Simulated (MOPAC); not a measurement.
# Frequency calculation, with input and output: SnNH5 (part 1 of 2)

SnNH5, SMILES [NH2][SnH3], computed with PM6-DH+, closed shell, dispersion DH+ (MOPAC 23.2.5).

The geometry was optimised with PM6-DH+.

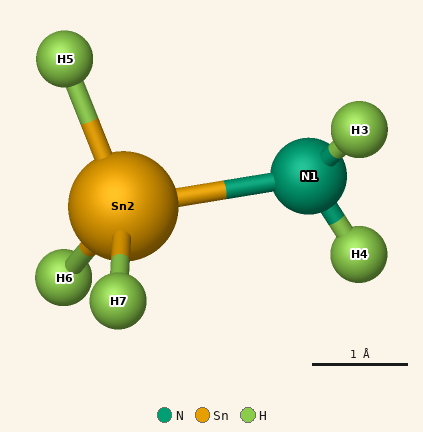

*The structure (ball-and-stick view, seen at a tilt; atoms are numbered from 1 in the order of the input). Sticks mark near contacts.*

Bond lengths as drawn: H–N 1.01 Å, H–Sn 1.69 to 1.70 Å and N–Sn 2.03 Å.

Input (run.mop):
```
PM6-DH+ SINGLET FORCE THERMO(298,398,100) AUX(PRECISION=6) T=10M THREADS=1
H5NSn, PM6-DH+

N     -0.475792 1    -1.172622 1     0.112233 1
Sn     0.145343 1     0.738889 1    -0.148168 1
H     -0.027331 1    -1.859144 1    -0.475856 1
H     -0.421901 1    -1.522080 1     1.057364 1
H     -0.133874 1     1.044753 1    -1.790690 1
H     -0.837279 1     1.638786 1     0.897788 1
H      1.789892 1     0.808209 1     0.266838 1
```

Run on 1 thread of Arm Neoverse N1, 54 GiB of memory available, shared host.

Launched with:
```bash
mopac run.mop
```

What the program printed:
```
MOPAC v23.2.5
PM6-DH+ CALCULATION RESULTS

 *  PM6-DH+    - CORRECT DISPERSION AND HYDROGEN BOND TERMS USING PM6-DH+
 *  SINGLET    - SPIN STATE DEFINED AS A SINGLET
 *  FORCE      - FORCE CALCULATION SPECIFIED
 *  THREADS=1  - MULTI-THREADING NOT USED
 *  AUX        - OUTPUT AUXILIARY INFORMATION
 *  THERMO     - THERMODYNAMIC QUANTITIES TO BE CALCULATED
PM6-DH+ SINGLET FORCE THERMO(298,398,100) AUX(PRECISION=6) T=10M THREADS=1
 H5NSn, PM6-DH+

   ATOM   CHEMICAL          X               Y               Z
  NUMBER   SYMBOL      (ANGSTROMS)     (ANGSTROMS)     (ANGSTROMS)

     1       N         -0.47579200  *  -1.17262200  *   0.11223300  *
     2      Sn          0.14534300  *   0.73888900  *  -0.14816800  *
     3       H         -0.02733100  *  -1.85914400  *  -0.47585600  *
     4       H         -0.42190100  *  -1.52208000  *   1.05736400  *
     5       H         -0.13387400  *   1.04475300  *  -1.79069000  *
     6       H         -0.83727900  *   1.63878600  *   0.89778800  *
     7       H          1.78989200  *   0.80820900  *   0.26683800  *

          CARTESIAN COORDINATES

    NO.       ATOM           X           Y           Z

     1         N         -0.4758     -1.1726      0.1122
     2        Sn          0.1453      0.7389     -0.1482
     3         H         -0.0273     -1.8591     -0.4759
     4         H         -0.4219     -1.5221      1.0574
     5         H         -0.1339      1.0448     -1.7907
     6         H         -0.8373      1.6388      0.8978
     7         H          1.7899      0.8082      0.2668

 "Third-Generation Hydrogen-Bonding Corrections for Semiempirical QM Methods and Force Fields"

           Empirical Formula: H5 N Sn  =     7 atoms

      MOLECULAR POINT GROUP   :   Cs

 SINGLET STATE CALCULATION

      RHF CALCULATION, NO. OF DOUBLY OCCUPIED LEVELS = 7

          *********************************************
          *                                           *
          *                 WARNING                   *
          *                                           *
          *********************************************

          Dispersion parameters missing for Tin

          *********************************************
          *                                           *
          *              END OF WARNING               *
          *                                           *
          *********************************************

          HEAT OF FORMATION =      47.885664 KCALS/MOLE

          CARTESIAN COORDINATE DERIVATIVES

   NUMBER  ATOM         X            Y            Z

     1       N      0.002652    -0.000270    -0.014479
     2      Sn     -0.000699     0.007648     0.006681
     3       H      0.001510    -0.005048     0.003391
     4       H     -0.005187     0.000337     0.000862
     5       H      0.007089    -0.001788     0.001836
     6       H     -0.002358     0.001921     0.001699
     7       H     -0.003006    -0.002803     0.000007

 DIPOLE           X         Y         Z       TOTAL
 POINT-CHG.     2.308     0.283    -0.548     2.389
 HYBRID        -0.761     0.456    -0.882     1.251
 SUM            1.546     0.739    -1.430     2.232

          GRADIENT NORM =   0.02175

          MOLECULAR WEIGHT =  137.74

          ROTATIONAL CONSTANTS IN CM(-1)

          A =    1.73942820   B =    0.25057119   C =    0.24658111

           PRINCIPAL MOMENTS OF INERTIA IN UNITS OF 10**(-40)*GRAM-CM**2

          A =       16.0931   B =      111.7158   C =      113.5235

          ORIENTATION OF MOLECULE IN FORCE CALCULATION

    NO.       ATOM         X         Y         Z

     1          N      -1.7944   -0.0027    0.0052
     2         Sn       0.2323   -0.0027    0.0052
     3          H      -2.2289    0.9081    0.0052
     4          H      -2.2289   -0.5303   -0.7371
     5          H       0.6462    0.8873    1.3858
     6          H       0.6455   -1.6431    0.0926
     7          H       0.7484    0.7331   -1.4349

    FIRST DERIVATIVES WILL BE USED IN THE CALCULATION OF SECOND DERIVATIVES

          ESTIMATED TIME TO COMPLETE CALCULATION =        0.00 SECONDS

    FOR POINT-GROUP Cs   THERE ARE   2 UNIQUE SYMMETRY FUNCTIONS.

 STEP:   1 TIME =     0.01 SECS, INTEGRAL =      0.01 TIME LEFT:    599.99
 STEP:   2 TIME =     0.00 SECS, INTEGRAL =      0.01 TIME LEFT:    599.99
 STEP:   3 TIME =     0.01 SECS, INTEGRAL =      0.02 TIME LEFT:    599.98
 STEP:   4 TIME =     0.00 SECS, INTEGRAL =      0.02 TIME LEFT:    599.98
 STEP:   5 TIME =     0.01 SECS, INTEGRAL =      0.02 TIME LEFT:    599.98
 STEP:   6 TIME =     0.00 SECS, INTEGRAL =      0.02 TIME LEFT:    599.98
 STEP:   7 TIME =     0.01 SECS, INTEGRAL =      0.03 TIME LEFT:    599.97
 STEP:   8 TIME =     0.00 SECS, INTEGRAL =      0.03 TIME LEFT:    599.97
 STEP:   9 TIME =     0.00 SECS, INTEGRAL =      0.03 TIME LEFT:    599.97
 STEP:  10                       INTEGRAL =      0.03 TIME LEFT:    599.97
 STEP:  11                       INTEGRAL =      0.03 TIME LEFT:    599.97
 STEP:  12                       INTEGRAL =      0.03 TIME LEFT:    599.97
 STEP:  13 TIME =     0.01 SECS, INTEGRAL =      0.04 TIME LEFT:    599.96
 STEP:  14 TIME =     0.00 SECS, INTEGRAL =      0.04 TIME LEFT:    599.96
 STEP:  15 TIME =     0.01 SECS, INTEGRAL =      0.05 TIME LEFT:    599.95
 STEP:  16                       INTEGRAL =      0.05 TIME LEFT:    599.95
 STEP:  17                       INTEGRAL =      0.05 TIME LEFT:    599.95
 STEP:  18                       INTEGRAL =      0.05 TIME LEFT:    599.95
 STEP:  19 TIME =     0.00 SECS, INTEGRAL =      0.05 TIME LEFT:    599.95
 STEP:  20 TIME =     0.01 SECS, INTEGRAL =      0.05 TIME LEFT:    599.95
 STEP:  21 TIME =     0.00 SECS, INTEGRAL =      0.05 TIME LEFT:    599.95

(To convert to Hartree/Bohr^2, multiply by (10^(-21) x N x a0^2)/(4.184 x 627.51) =  0.0642)

           FORCE MATRIX IN MILLIDYNES/ANGSTROM

                  N  1      Sn  2       H  3       H  4       H  5       H  6
 ------------------------------------------------------------------------------
     N    1   7.652453
    Sn    2   0.815046   8.312207
     H    3   4.159632   0.513271   4.647795
     H    4   4.156780   0.512121   0.704086   4.647795
     H    5   0.171341   3.481142   0.010493   0.050646   3.591735
     H    6   0.170948   3.481560   0.050916   0.011089   0.136731   3.591735
     H    7   0.146291   3.404620   0.013098   0.013242   0.137269   0.137507

                  H  7
 ------------------
     H    7   3.506234

          HEAT OF FORMATION =      47.885664 KCALS/MOLE

          ZERO POINT ENERGY      28.766 KCAL/MOL

           NORMAL COORDINATE ANALYSIS (Total motion = 1 Angstrom)

   Root No.       1         2         3         4         5         6         7         8

                 1 A"      1 A'      2 A"      2 A'      3 A'      3 A"      4 A'      5 A'

                  96.2     331.3     496.6     508.5     700.7     765.6     766.4     789.8

           1    0.0000    0.2974   -0.0000   -0.0145   -0.0052    0.0000    0.0066   -0.0190
           2   -0.0191    0.0123   -0.0213   -0.0111   -0.0092   -0.0010   -0.0010    0.0233
           3   -0.0099   -0.0239   -0.0109    0.0217    0.0179   -0.0005    0.0019   -0.0451
           4   -0.0000   -0.0372    0.0000    0.0029   -0.0066    0.0000    0.0005    0.0029
           5    0.0004    0.0006    0.0060    0.0031    0.0009   -0.0042    0.0021   -0.0007
           6    0.0002   -0.0011    0.0031   -0.0060   -0.0018   -0.0022   -0.0041    0.0014
           7   -0.0077    0.0816   -0.0627   -0.0443    0.0694   -0.0197    0.0236   -0.1958
           8   -0.0228   -0.0923   -0.0541   -0.0279    0.0357   -0.0113    0.0091   -0.0850
           9    0.3134    0.2039   -0.0145    0.0553   -0.0804   -0.0011   -0.0228    0.2145
          10    0.0077    0.0816    0.0627   -0.0444    0.0694    0.0197    0.0236   -0.1958
          11    0.2422   -0.1126   -0.0433   -0.0287    0.0451   -0.0075    0.0131   -0.1256
          12   -0.2003    0.1934   -0.0355    0.0549   -0.0758   -0.0085   -0.0206    0.1935
          13    0.0002   -0.0204    0.3119   -0.1952    0.2303    0.1414   -0.0047    0.1362
          14    0.0987   -0.0137   -0.1066   -0.0593   -0.0854    0.1611   -0.3010   -0.0588
          15   -0.0628    0.0045   -0.0235    0.0960   -0.0146   -0.1427    0.1953   -0.0035
          16   -0.0002   -0.0204   -0.3118   -0.1953    0.2303   -0.1414   -0.0045    0.1362
          17    0.0061    0.0042   -0.0809   -0.0439    0.0614   -0.0229    0.0153    0.0369
          18    0.1168    0.0136   -0.0733    0.1039    0.0608    0.2142    0.3585    0.0457
          19    0.0000    0.1289   -0.0000    0.3446    0.2441   -0.0001   -0.1937    0.0380
          20   -0.1025   -0.0224   -0.1247   -0.0493   -0.0353    0.3853    0.0270   -0.0065
          21   -0.0529    0.0436   -0.0644    0.0956    0.0688    0.1987   -0.0526    0.0128

   Root No.       9        10        11        12        13        14        15

                 4 A"      6 A'      7 A'      8 A'      5 A"      6 A"      9 A'

                 994.1    1600.8    2434.2    2462.8    2470.7    2828.6    2875.6

           1   -0.0000    0.0390    0.0004   -0.0001    0.0000   -0.0000    0.0257
           2    0.0460   -0.0111   -0.0000   -0.0002   -0.0003   -0.0465   -0.0102
           3    0.0237    0.0216   -0.0001    0.0005   -0.0001   -0.0240    0.0199
           4   -0.0000    0.0008    0.0023    0.0013    0.0000    0.0000    0.0004
           5   -0.0036   -0.0002    0.0022   -0.0021   -0.0060   -0.0001   -0.0001
           6   -0.0019    0.0005   -0.0043    0.0040   -0.0031   -0.0001    0.0001
           7   -0.3748   -0.3257    0.0035    0.0034    0.0021   -0.2189   -0.2004
           8   -0.1515   -0.1456    0.0011    0.0015   -0.0019    0.4175    0.4358
           9    0.0039   -0.2981    0.0004    0.0010   -0.0002    0.0001    0.0422
          10    0.3749   -0.3257    0.0036    0.0034   -0.0021    0.2189   -0.2004
          11   -0.0846    0.3274   -0.0002   -0.0010   -0.0013    0.2420   -0.2870
          12   -0.1258   -0.0541   -0.0014   -0.0011   -0.0014    0.3402   -0.3307
          13   -0.0652    0.0086   -0.0280   -0.1042    0.1221    0.0010   -0.0002
          14    0.0090   -0.0033   -0.0612   -0.2264    0.2505    0.0009    0.0001
          15    0.0117   -0.0045   -0.1057   -0.3420    0.4013    0.0017    0.0003
          16    0.0652    0.0086   -0.0279   -0.1042   -0.1220   -0.0010   -0.0002
          17    0.0148    0.0056    0.1215    0.4098    0.4723    0.0019   -0.0003
          18    0.0005    0.0001   -0.0134   -0.0151   -0.0284   -0.0002    0.0001
          19    0.0000   -0.0020   -0.2239    0.0459   -0.0000   -0.0000   -0.0017
          20   -0.0016   -0.0008   -0.3206    0.0617   -0.0090   -0.0003    0.0001
          21   -0.0008    0.0015    0.6236   -0.1181   -0.0046   -0.0002   -0.0001

           MASS-WEIGHTED COORDINATE ANALYSIS (NORMAL COORDINATES)

   Root No.       1         2         3         4         5         6         7         8

                 1 A"      1 A'      2 A"      2 A'      3 A'      3 A"      4 A'      5 A'

                  96.2     331.3     496.6     508.5     700.7     765.6     766.4     789.8

           1    0.0000    0.8944   -0.0000   -0.1058   -0.0409    0.0000    0.0447   -0.1363
           2   -0.1441    0.0371   -0.1544   -0.0809   -0.0729   -0.0063   -0.0070    0.1666
           3   -0.0744   -0.0717   -0.0789    0.1582    0.1412   -0.0029    0.0130   -0.3231
           4   -0.0000   -0.3260    0.0000    0.0606   -0.1504    0.0000    0.0106    0.0612
           5    0.0082    0.0049    0.1263    0.0655    0.0209   -0.0795    0.0419   -0.0149
           6    0.0043   -0.0095    0.0649   -0.1275   -0.0405   -0.0412   -0.0810    0.0290
           7   -0.0156    0.0659   -0.1218   -0.0868    0.1468   -0.0346    0.0428   -0.3762
           8   -0.0462   -0.0744   -0.1051   -0.0546    0.0754   -0.0199    0.0166   -0.1632
           9    0.6335    0.1646   -0.0281    0.1082   -0.1702   -0.0020   -0.0413    0.4122
          10    0.0156    0.0658    0.1217   -0.0869    0.1468    0.0346    0.0429   -0.3761
          11    0.4895   -0.0909   -0.0840   -0.0561    0.0953   -0.0132    0.0238   -0.2412
          12   -0.4048    0.1560   -0.0689    0.1074   -0.1604   -0.0149   -0.0374    0.3718
          13    0.0004   -0.0164    0.6053   -0.3820    0.4874    0.2483   -0.0085    0.2616
          14    0.1996   -0.0110   -0.2069   -0.1161   -0.1808    0.2830   -0.5458   -0.1129
          15   -0.1269    0.0036   -0.0456    0.1878   -0.0308   -0.2507    0.3541   -0.0066
          16   -0.0004   -0.0165   -0.6051   -0.3821    0.4874   -0.2482   -0.0082    0.2616
          17    0.0123    0.0034   -0.1570   -0.0859    0.1299   -0.0402    0.0278    0.0709
          18    0.2362    0.0110   -0.1423    0.2034    0.1286    0.3762    0.6501    0.0879
          19    0.0000    0.1040   -0.0001    0.6744    0.5166   -0.0002   -0.3513    0.0731
          20   -0.2072   -0.0181   -0.2421   -0.0965   -0.0746    0.6765    0.0489   -0.0125
          21   -0.1069    0.0352   -0.1249    0.1870    0.1457    0.3490   -0.0954    0.0246

   Root No.       9        10        11        12        13        14        15

                 4 A"      6 A'      7 A'      8 A'      5 A"      6 A"      9 A'
```

Cost: the MOPAC run behind this (7 atoms in its input) took 0.1 s (wall time) on one thread of Arm Neoverse N1. The machine was shared with other jobs.
